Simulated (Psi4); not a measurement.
**Run report: CO (charge −1), single-point calculation**

The run: single-point calculation of CO, charge −1, multiplicity 2. Method and program: PBE/cc-pVQZ, UKS (Psi4 1.11).

The geometry is that of the parent species in another charge or spin state. The geometry comes from this level: PBE0-D4/def2-TZVP.

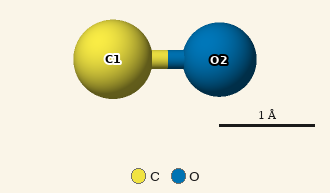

*The structure as given in the input (ball-and-stick view, seen on its broad side; atoms are numbered from 1 in the order of the input).*

**The input (co.py)**
```python
import psi4

psi4.set_memory(1600000000)
psi4.set_num_threads(1)
psi4.core.set_output_file('psi4.out', False)

molecule = psi4.geometry("""
-1 2
C      0.90687957    -0.29309652     0.46714030
O     -0.90687957     0.29309652    -0.46714030
units au
symmetry c1
""")

options = {'basis': 'cc-pVQZ', 'reference': 'uks', 'puream': True, 'scf_type': 'pk', 'dft_radial_points': 99, 'dft_spherical_points': 590, 'maxiter': 150}
psi4.set_options(options)

e_tot, wfn = psi4.energy("pbe", molecule=molecule, return_wfn=True)
print(f'total energy {e_tot:.8f} hartree = {e_tot * 27.211386:.5f} eV')
```

Command:
```bash
python co.py
```

**What the program printed**
```
=> Loading Basis Set <=

    Name: CC-PVQZ
    Role: ORBITAL
    Keyword: BASIS

         ---------------------------------------------------------
                                   SCF
                              UKS Reference
                        1 Threads,   1525 MiB Core
         ---------------------------------------------------------

  ==> Geometry <==

    Molecular point group: c1
    Full point group: C_inf_v

    Geometry (in Bohr), charge = -1, multiplicity = 2:

       Center              X                  Y                   Z               Mass
    ------------   -----------------  -----------------  -----------------  -----------------
         C           -0.000000000000    -0.000000000000     1.212855892648    12.000000000000
         O            0.000000000000     0.000000000000    -0.909931128608    15.994914619570

  Running in c1 symmetry.

  Rotational constants: A = ************  B =      1.94849  C =      1.94849 [cm^-1]
  Rotational constants: A = ************  B =  58414.15000  C =  58414.15000 [MHz]
  Nuclear repulsion =   22.611783245024760

  Charge       = -1
  Multiplicity = 2
  Electrons    = 15
  Nalpha       = 8
  Nbeta        = 7

  ==> Algorithm <==

  SCF Algorithm Type is PK.
  DIIS enabled.
  MOM disabled.
  Fractional occupation disabled.
  Guess Type is SAD.
  Energy threshold   = 1.00e-06
  Density threshold  = 1.00e-06
  Integral threshold = 1.00e-12

  ==> Primary Basis <==

  Basis Set: CC-PVQZ
    Blend: CC-PVQZ
    Number of shells: 30
    Number of basis functions: 110
    Number of Cartesian functions: 140
    Spherical Harmonics?: true
    Max angular momentum: 4

  ==> DFT Potential <==

   => LibXC <=

    Version 7.1.2

   => Composite Functional: PBE <=

    PBE GGA Exchange-Correlation Functional

    Deriv               =              1
    GGA                 =           TRUE
    Meta                =          FALSE

    Exchange Hybrid     =          FALSE
    MP2 Hybrid          =          FALSE

   => Exchange Functionals <=

    1.0000     XC_GGA_X_PBE

   => Correlation Functionals <=

    1.0000     XC_GGA_C_PBE

   => LibXC Density Thresholds  <==

    XC_GGA_C_PBE:  1.00E-12
    XC_GGA_X_PBE:  1.00E-15

   => Molecular Quadrature <=

    Radial Scheme          =       TREUTLER
    Pruning Scheme         =           NONE
    Nuclear Scheme         =       TREUTLER

    Blocking Scheme        =         OCTREE
    BS radius alpha        =              1
    Pruning alpha          =              1
    Radial Points          =             99
    Spherical Points       =            590
    Total Points           =         112654
    Total Blocks           =            920
    Max Points             =            256
    Max Functions          =            110
    Weights Tolerance      =       1.00E-15

  ==> Integral Setup <==

  Using in-core PK algorithm.
   Calculation information:
      Number of atoms:                   2
      Number of AO shells:              30
      Number of primitives:             66
      Number of atomic orbitals:       140
      Number of basis functions:       110

      Integral cutoff                 1.00e-12
      Number of threads:                 1

  Performing in-core PK
  Using 37277130 doubles for integral storage.
  We computed 108345 shell quartets total.
  Whereas there are 108345 unique shell quartets.

  ==> DiskJK: Disk-Based J/K Matrices <==

    J tasked:                  Yes
    K tasked:                   No
    wK tasked:                  No
    Memory [MiB]:             1117
    Schwarz Cutoff:          1E-12

  Cached 7.7% of DFT collocation blocks in 0.026 [GiB].

  Minimum eigenvalue in the overlap matrix is 5.2065221306E-04.
  Reciprocal condition number of the overlap matrix is 1.0574064813E-04.
    Using symmetric orthogonalization.

  ==> Pre-Iterations <==

  SCF Guess: Superposition of Atomic Densities via on-the-fly atomic UHF (no occupation information).

   -------------------------
    Irrep   Nso     Nmo
   -------------------------
     A        110     110
   -------------------------
    Total     110     110
   -------------------------

  ==> Iterations <==

                        Total Energy        Delta E     RMS |[F,P]|

   @UKS iter SAD:  -112.81087265483252   -1.12811e+02   0.00000e+00
   @UKS iter   1:  -112.87388061790790   -6.30080e-02   7.05074e-03 ADIIS/DIIS
   @UKS iter   2:  -112.23261840980976    6.41262e-01   1.28492e-02 ADIIS/DIIS
   @UKS iter   3:  -113.12708165140103   -8.94463e-01   2.48101e-03 ADIIS/DIIS
   @UKS iter   4:  -113.14482238905660   -1.77407e-02   1.62118e-03 ADIIS/DIIS
   @UKS iter   5:  -113.15783742305014   -1.30150e-02   1.10996e-04 ADIIS/DIIS
   @UKS iter   6:  -113.15791081021897   -7.33872e-05   9.07854e-06 DIIS
   @UKS iter   7:  -113.15791144794142   -6.37722e-07   2.05980e-06 DIIS
   @UKS iter   8:  -113.15791148713159   -3.91902e-08   3.36502e-07 DIIS
  Energy and wave function converged.

  ==> Post-Iterations <==

   Electrons on quadrature grid:
      Nalpha   =    8.0000000013 ; deviation = 1.308e-09
      Nbeta    =    7.0000000018 ; deviation = 1.835e-09
      Ntotal   =   15.0000000031 ; deviation = 3.143e-09

   @Spin Contamination Metric:   1.741265272E-03
   @S^2 Expected:                7.500000000E-01
   @S^2 Observed:                7.517412653E-01
   @S   Expected:                5.000000000E-01
   @S   Observed:                5.000000000E-01

    Orbital Energies [Eh]
    ---------------------

    Alpha Occupied:

       1A    -18.495779     2A     -9.630173     3A     -0.740644
       4A     -0.199966     5A     -0.114153     6A     -0.113643
       7A     -0.016627     8A      0.220602

    Alpha Virtual:

       9A      0.231056    10A      0.317658    11A      0.417708
      12A      0.421535    13A      0.426449    14A      0.549646
      15A      0.665056    16A      0.665074    17A      0.684766
      18A      0.688551    19A      0.751442    20A      0.873688
      21A      0.878219    22A      1.024854    23A      1.146032
      24A      1.322180    25A      1.323521    26A      1.400320
      27A      1.451487    28A      1.459770    29A      1.619428
      30A      1.620507    31A      1.755043    32A      1.892234
      33A      1.892857    34A      2.032729    35A      2.036269
      36A      2.092242    37A      2.148412    38A      2.149038
      39A      2.151393    40A      2.151991    41A      2.269012
      42A      2.339163    43A      2.340402    44A      2.987447
      45A      2.987603    46A      3.035355    47A      3.323282
      48A      3.323365    49A      3.324022    50A      3.735658
      51A      3.736350    52A      3.781021    53A      4.037430
      54A      4.038402    55A      4.050401    56A      4.051610
      57A      4.341180    58A      4.343307    59A      4.356530
      60A      4.902181    61A      4.991413    62A      4.991548
      63A      5.158810    64A      5.159118    65A      5.626674
      66A      5.629437    67A      5.838621    68A      5.841489
      69A      5.865632    70A      5.872712    71A      5.998680
      72A      6.072333    73A      6.073187    74A      6.083032
      75A      6.085571    76A      6.292378    77A      6.296147
      78A      6.399099    79A      6.404253    80A      6.441041
      81A      7.568357    82A      7.791998    83A      7.796763
      84A      7.813272    85A      8.970941    86A      8.970946
      87A      9.268657    88A      9.268705    89A     10.029667
      90A     10.031676    91A     10.161759    92A     10.162438
      93A     10.364808    94A     10.559849    95A     10.560356
      96A     11.018441    97A     11.055222    98A     11.055319
      99A     11.421683   100A     11.422527   101A     11.899505
     102A     11.900772   103A     12.152051   104A     12.153613
     105A     12.795845   106A     13.644147   107A     13.650242
     108A     13.705659   109A     23.217947   110A     41.299893

    Beta Occupied:

       1A    -18.489267     2A     -9.623546     3A     -0.730123
       4A     -0.186059     5A     -0.108680     6A     -0.082576
       7A      0.003316

    Beta Virtual:

       8A      0.241788     9A      0.270799    10A      0.323750
      11A      0.434541    12A      0.438469    13A      0.453795
      14A      0.556991    15A      0.668678    16A      0.680954
      17A      0.712839    18A      0.713003    19A      0.765678
      20A      0.881866    21A      0.901558    22A      1.031791
      23A      1.162009    24A      1.334493    25A      1.334596
      26A      1.407701    27A      1.468756    28A      1.497470
      29A      1.623044    30A      1.639637    31A      1.767203
      32A      1.925569    33A      1.925607    34A      2.068264
      35A      2.068889    36A      2.100430    37A      2.154520
      38A      2.169863    39A      2.172158    40A      2.180745
      41A      2.287291    42A      2.344907    43A      2.369527
      44A      2.990295    45A      3.010572    46A      3.048674
      47A      3.335147    48A      3.335148    49A      3.335407
      50A      3.749724    51A      3.750989    52A      3.791252
      53A      4.052445    54A      4.054467    55A      4.054469
      56A      4.071752    57A      4.345176    58A      4.363377
      59A      4.366408    60A      4.912770    61A      5.032490
      62A      5.032492    63A      5.181110    64A      5.181121
      65A      5.635017    66A      5.662621    67A      5.865383
      68A      5.867024    69A      5.874354    70A      5.904715
      71A      6.013525    72A      6.108616    73A      6.109824
      74A      6.120098    75A      6.120199    76A      6.329460
      77A      6.329701    78A      6.405908    79A      6.431085
      80A      6.460877    81A      7.577809    82A      7.797609
      83A      7.819999    84A      7.820928    85A      8.990021
      86A      8.990021    87A      9.282391    88A      9.282394
      89A     10.037109    90A     10.060771    91A     10.173914
      92A     10.174573    93A     10.374223    94A     10.561528
      95A     10.580141    96A     11.030168    97A     11.083331
      98A     11.083342    99A     11.440641   100A     11.441009
     101A     11.902730   102A     11.922112   103A     12.183891
     104A     12.183997   105A     12.800940   106A     13.652856
     107A     13.673603   108A     13.715595   109A     23.227131
     110A     41.308742

    Final Occupation by Irrep:
              A
    DOCC [     7 ]
    SOCC [     1 ]
    NA   [     8 ]
    NB   [     7 ]

  @UKS Final Energy:  -113.15791148713159

   => Energetics <=

    Nuclear Repulsion Energy =             22.6117832450247604
    One-Electron Energy =                -203.1787016495952969
    Two-Electron Energy =                  81.4732843422804933
    DFT Exchange-Correlation Energy =     -14.0642774248415403
    Empirical Dispersion Energy =           0.0000000000000000
    VV10 Nonlocal Energy =                  0.0000000000000000
    Total Energy =                       -113.1579114871315852

  UHF NO Occupations:
  HONO-2 :    6  A 1.9997645
  HONO-1 :    7  A 1.9994483
  HONO-0 :    8  A 1.0000000
  LUNO+0 :    9  A 0.0005517
  LUNO+1 :   10  A 0.0002355
  LUNO+2 :   11  A 0.0000388
  LUNO+3 :   12  A 0.0000313

Computation Completed

Properties will be evaluated at   0.000000,   0.000000,   0.000000 [a0]

Properties computed using the SCF density matrix

 Multipole Moments:

 ------------------------------------------------------------------------------------
     Multipole            Electronic (a.u.)      Nuclear  (a.u.)        Total (a.u.)
 ------------------------------------------------------------------------------------

 L = 1.  Multiply by 2.5417464519 to convert [e a0] to [Debye]
 Dipole X            :         -0.0000000            0.0000000           -0.0000000
 Dipole Y            :          0.0000000            0.0000000            0.0000000
 Dipole Z            :         -1.0408724           -0.0023137           -1.0431861
 Magnitude           :                                                    1.0431861

 ------------------------------------------------------------------------------------

	total time  =          9 seconds =       0.15 minutes
```

**Standard output**
```
total energy -113.15791149 hartree = -3079.18361 eV
```

**Key numbers**

```tsv
quantity	value
outcome	converged
total energy	−113.157911 hartree
basis functions	110
⟨S²⟩	0.752
hardware	1 thread of Intel Xeon (Sapphire Rapids), 16 GiB of memory available, shared host
wall time	9.9 s
peak memory	0.55 GiB
```

**Notes**

The record of the run, not the program, notes: unbound anion.
